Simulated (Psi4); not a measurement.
## Interaction calculation of BSiH5ClO (charge −1) (part 1 of 2)

BSiH5ClO, charge −1, SMILES OBCl.[SiH3-], computed with M06-L/aug-cc-pVDZ, RKS (Psi4 1.11).

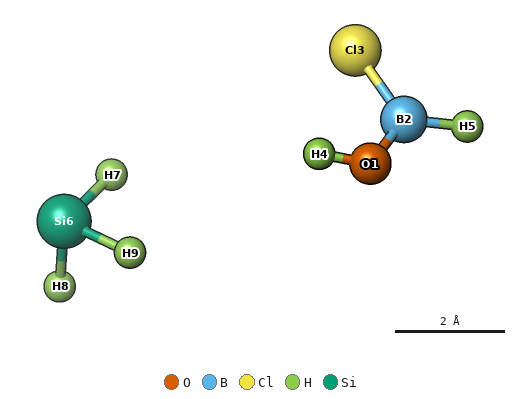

Fig. 1: The input geometry (ball-and-stick view, seen at a tilt; atoms are numbered from 1 in the order of the input). Bond lengths as drawn: B–Cl 1.77 Å, B–H 1.19 Å, B–O 1.34 Å, H–O 0.96 Å and H–Si 1.55 Å.

**Input file (job.inp)**
```
memory 1600 MB

molecule dimer {
  0 1
  O     -0.873280    -0.603860     0.005380
  B      0.369020    -0.122460     0.146180
  Cl     0.778620     1.510740    -0.387020
  H     -1.487680     0.015940    -0.401420
  H      1.213320    -0.800360     0.636880
  --
  -1 1
  Si    -2.947670     1.628590    -5.381650
  H     -1.477660     2.027220    -5.118770
  H     -2.607910     0.765610    -6.618140
  H     -2.914220     0.433800    -4.401550
  symmetry c1
  no_reorient
  no_com
}

set {
  basis aug-cc-pVDZ
  reference rks
}

E = energy("m06-l", bsse_type='cp')
```

Hardware: 1 thread of AMD EPYC (Zen 3), 128 GiB of memory available, shared host.

Launch command:
```bash
psi4 -n 1 job.inp job.out
```

**The program's output**
```
Psi4 1.11 release

  //>>>>>>>>>>>>>>>>>>>>>>>>>>>>>>>>>>>//
  //   ManyBody Setup: N-Body Levels 2 //
  //<<<<<<<<<<<<<<<<<<<<<<<<<<<<<<<<<<<//

    Model chemistry "(auto)" (§A):          3
        Number of 1-body computations:      2 (nocp: 0, cp: 2, vmfc_compute: 0)
        Number of 2-body computations:      1 (nocp: 0, cp: 1, vmfc_compute: 0)

    -----------------------------------------------------------------------
                               Psi4 1.11 release

    h
    h
    h

    -----------------------------------------------------------------------

    Memory:     1.5 GiB
    Threads:    1
                ecpint, einsums, f̶o̶r̶t̶e̶, gauxc, gcp, g̶d̶m̶a̶, geometric, g̶p̶u̶_̶d̶f̶c̶c̶,
                i̶n̶t̶e̶g̶r̶a̶t̶o̶r̶x̶x̶, i̶p̶i̶, libefp, m̶d̶i̶, m̶p̶2̶d̶, m̶r̶c̶c̶, ooo,
                o̶p̶e̶n̶f̶e̶r̶m̶i̶o̶n̶p̶s̶i̶4̶, pcmsolver, p̶s̶i̶4̶f̶o̶c̶k̶c̶i̶, p̶s̶i̶x̶a̶s̶,
                p̶y̶e̶i̶n̶s̶u̶m̶s̶, r̶e̶s̶p̶, s̶i̶m̶i̶n̶t̶, s̶n̶s̶m̶p̶2̶,
                v̶2̶r̶d̶m̶_̶c̶a̶s̶s̶c̶f̶

   => Loading Basis Set <=

    Name: AUG-CC-PVDZ
    Role: ORBITAL
    Keyword: BASIS

         ---------------------------------------------------------
                                   SCF
                              RKS Reference
                        1 Threads,   1525 MiB Core
         ---------------------------------------------------------

  ==> Geometry <==

    Molecular point group: c1
    Full point group: C1

    Geometry (in Bohr), charge = -1, multiplicity = 1:

       Center              X                  Y                   Z               Mass
    ------------   -----------------  -----------------  -----------------  -----------------
      Gh(O)          -1.650260030840    -1.141130018119     0.010166726555    15.994914619570
      Gh(B)           0.697346734816    -0.231415861324     0.276240165019    11.009305360000
      Gh(CL)          1.471378555804     2.854884846774    -0.731361805075    34.968852682000
      Gh(H)          -2.811307762321     0.030122234440    -0.758573861281     1.007825032230
      Gh(H)           2.292842502541    -1.512461201771     1.203528774782     1.007825032230
         SI          -5.570289008228     3.077589070659   -10.169844603070    27.976926534650
         H           -2.792372706544     3.830890596051    -9.673073399210     1.007825032230
         H           -4.928235659843     1.446793218912   -12.506472059938     1.007825032230
         H           -5.507077669332     0.819763193224    -8.317724027509     1.007825032230

  Running in c1 symmetry.

  Rotational constants: A =      0.13345  B =      0.01348  C =      0.01234 [cm^-1]
  Rotational constants: A =   4000.87499  B =    404.14621  C =    370.03512 [MHz]
  Nuclear repulsion =   15.080983629912341

  Charge       = -1
  Multiplicity = 1
  Electrons    = 18
  Nalpha       = 9
  Nbeta        = 9

  ==> Algorithm <==

  SCF Algorithm Type is DF.
  DIIS enabled.
  MOM disabled.
  Fractional occupation disabled.
  Guess Type is SAD.
  Energy threshold   = 1.00e-06
  Density threshold  = 1.00e-06
  Integral threshold = 1.00e-12

  ==> Primary Basis <==

  Basis Set: AUG-CC-PVDZ
    Blend: AUG-CC-PVDZ
    Number of shells: 65
    Number of basis functions: 145
    Number of Cartesian functions: 153
    Spherical Harmonics?: true
    Max angular momentum: 2

  ==> DFT Potential <==

   => LibXC <=

    Version 7.1.2

   => Composite Functional: M06-L <=

    M06-L Meta-GGA XC Functional

    Deriv               =              1
    GGA                 =           TRUE
    Meta                =           TRUE

    Exchange Hybrid     =          FALSE
    MP2 Hybrid          =          FALSE

   => Exchange Functionals <=

    1.0000   XC_MGGA_X_M06_L

   => Correlation Functionals <=

    1.0000   XC_MGGA_C_M06_L

   => LibXC Density Thresholds  <==

    XC_MGGA_C_M06_L:  1.00E-12
    XC_MGGA_X_M06_L:  1.00E-15

   => Molecular Quadrature <=

    Radial Scheme          =       TREUTLER
    Pruning Scheme         =           NONE
    Nuclear Scheme         =       TREUTLER

    Blocking Scheme        =         OCTREE
    BS radius alpha        =              1
    Pruning alpha          =              1
    Radial Points          =             75
    Spherical Points       =            302
    Total Points           =         198007
    Total Blocks           =           1573
    Max Points             =            256
    Max Functions          =            145
    Weights Tolerance      =       1.00E-15

   => Loading Basis Set <=

    Name: (AUG-CC-PVDZ AUX)
    Role: JKFIT
    Keyword: DF_BASIS_SCF

  ==> Integral Setup <==

  DFHelper Memory: AOs need 0.093 GiB; user supplied 0.093 GiB.
  SCF_SUBTYPE=INCORE selected. In-core MEM_DF algorithm will be used.
  Using in-core AOs.

  ==> MemDFJK: Density-Fitted J/K Matrices <==

    J tasked:                   Yes
    K tasked:                    No
    wK tasked:                   No
    Memory [MiB]:                94
    Algorithm:                 Core
    Schwarz Cutoff:           1E-12
    Mask sparsity (%):       6.0975
    Fitting Condition:        1E-10

   => Auxiliary Basis Set <=

  Basis Set: (AUG-CC-PVDZ AUX)
    Blend: AUG-CC-PVDZ-JKFIT
    Number of shells: 196
    Number of basis functions: 588
    Number of Cartesian functions: 677
    Spherical Harmonics?: true
    Max angular momentum: 3

  Cached 50.0% of DFT collocation blocks in 0.774 [GiB].

  Minimum eigenvalue in the overlap matrix is 2.8596005549E-04.
  Reciprocal condition number of the overlap matrix is 3.6386253071E-05.
    Using symmetric orthogonalization.

  ==> Pre-Iterations <==

  SCF Guess: Superposition of Atomic Densities via on-the-fly atomic UHF (no occupation information).

   -------------------------
    Irrep   Nso     Nmo
   -------------------------
     A        145     145
   -------------------------
    Total     145     145
   -------------------------

  ==> Iterations <==

                           Total Energy        Delta E     RMS |[F,P]|

   @DF-RKS iter SAD:  -290.82974881154331   -2.90830e+02   0.00000e+00
   @DF-RKS iter   1:  -291.13367401301576   -3.03925e-01   2.49269e-03 DIIS/ADIIS
   @DF-RKS iter   2:  -290.46741533671235    6.66259e-01   3.53268e-03 DIIS/ADIIS
   @DF-RKS iter   3:  -291.23491064219058   -7.67495e-01   1.13804e-03 DIIS/ADIIS
   @DF-RKS iter   4:  -291.26321181410214   -2.83012e-02   4.17933e-04 DIIS/ADIIS
   @DF-RKS iter   5:  -291.26955561132098   -6.34380e-03   1.10869e-04 DIIS/ADIIS
   @DF-RKS iter   6:  -291.26988030897695   -3.24698e-04   3.61368e-05 DIIS
   @DF-RKS iter   7:  -291.26993105531739   -5.07463e-05   1.59681e-05 DIIS
   @DF-RKS iter   8:  -291.26993677312669   -5.71781e-06   4.88234e-06 DIIS
   @DF-RKS iter   9:  -291.26993738965871   -6.16532e-07   1.07252e-06 DIIS
   @DF-RKS iter  10:  -291.26993742959218   -3.99335e-08   2.00436e-07 DIIS
  Energy and wave function converged.

  ==> Post-Iterations <==

   Electrons on quadrature grid:
      Ntotal   =   18.0000021227 ; deviation = 2.123e-06

    Orbital Energies [Eh]
    ---------------------

    Doubly Occupied:

       1A    -65.585087     2A     -4.989970     3A     -3.300058
       4A     -3.300055     5A     -3.296651     6A     -0.252774
       7A     -0.074052     8A     -0.074014     9A      0.033261

    Virtual:

      10A      0.086632    11A      0.110065    12A      0.113952
      13A      0.119758    14A      0.138826    15A      0.155167
      16A      0.161774    17A      0.166366    18A      0.176365
      19A      0.178362    20A      0.187472    21A      0.198668
      22A      0.201347    23A      0.224726    24A      0.225459
      25A      0.237574    26A      0.251094    27A      0.252293
      28A      0.255381    29A      0.266657    30A      0.280409
      31A      0.295965    32A      0.300257    33A      0.311780
      34A      0.314059    35A      0.328770    36A      0.380499
      37A      0.390385    38A      0.404394    39A      0.417105
      40A      0.439226    41A      0.441302    42A      0.446612
      43A      0.450778    44A      0.453675    45A      0.460065
      46A      0.466206    47A      0.489225    48A      0.511550
      49A      0.514207    50A      0.518031    51A      0.522893
      52A      0.537092    53A      0.562375    54A      0.578845
      55A      0.594126    56A      0.603562    57A      0.615081
      58A      0.615289    59A      0.653947    60A      0.662212
      61A      0.685334    62A      0.704583    63A      0.706096
      64A      0.713816    65A      0.742807    66A      0.743885
      67A      0.779035    68A      0.794417    69A      0.802162
      70A      0.811742    71A      0.843366    72A      0.849725
      73A      0.857079    74A      0.898219    75A      0.917774
      76A      0.929449    77A      0.980088    78A      1.023982
      79A      1.029787    80A      1.041779    81A      1.042984
      82A      1.072076    83A      1.149024    84A      1.156864
      85A      1.165451    86A      1.335097    87A      1.339813
      88A      1.352760    89A      1.426119    90A      1.517715
      91A      1.522608    92A      1.544483    93A      1.568405
      94A      1.679591    95A      1.790766    96A      1.854701
      97A      1.886222    98A      1.886985    99A      1.914440
     100A      1.917100   101A      1.950932   102A      2.068368
     103A      2.072073   104A      2.073607   105A      2.111001
     106A      2.243556   107A      2.258837   108A      2.263580
     109A      2.264216   110A      2.296685   111A      2.445450
     112A      2.544472   113A      2.567452   114A      2.604258
     115A      2.641923   116A      2.723852   117A      2.792879
     118A      2.806673   119A      2.869780   120A      2.925627
     121A      2.942833   122A      3.024944   123A      3.065564
     124A      3.192369   125A      3.354191   126A      3.596856
     127A      3.864671   128A      4.447935   129A      4.695924
     130A      5.164529   131A      5.728664   132A      5.778572
     133A      5.781693   134A      6.095705   135A      6.311705
     136A      6.456171   137A      6.964949   138A      7.804224
     139A      9.054742   140A     13.462208   141A     25.895123
     142A     26.016750   143A     26.387903   144A     35.394942
     145A    159.128882

    Final Occupation by Irrep:
              A
    DOCC [     9 ]
    NA   [     9 ]
    NB   [     9 ]

  @DF-RKS Final Energy:  -291.26993742959218

   => Energetics <=

    Nuclear Repulsion Energy =             15.0809836299123408
    One-Electron Energy =                -437.0209571332485439
    Two-Electron Energy =                 152.8056111712307938
    DFT Exchange-Correlation Energy =     -22.1355750974867505
    Empirical Dispersion Energy =           0.0000000000000000
    VV10 Nonlocal Energy =                  0.0000000000000000
    Total Energy =                       -291.2699374295921757

Computation Completed

Properties will be evaluated at   0.000000,   0.000000,   0.000000 [a0]

Properties computed using the SCF density matrix

 Multipole Moments:

 ------------------------------------------------------------------------------------
     Multipole            Electronic (a.u.)      Nuclear  (a.u.)        Total (a.u.)
 ------------------------------------------------------------------------------------

 L = 1.  Multiply by 2.5417464519 to convert [e a0] to [Debye]
 Dipole X            :         96.6878285          -91.2117322            5.4760964
 Dipole Y            :        -52.1780296           49.1836940           -2.9943356
 Dipole Z            :        183.0400504         -172.8750939           10.1649565
 Magnitude           :                                                   11.9281188

 ------------------------------------------------------------------------------------

	total time  =         32 seconds =       0.53 minutes

    Psi4 run time: 0:00:32.02

    -----------------------------------------------------------------------
                               Psi4 1.11 release
```

Time and hardware: the Psi4 run behind this (9 atoms in its input) needed 92 s (wall time) on one thread of AMD EPYC 7R43 (Zen 3). The machine was shared, so the time is rough.
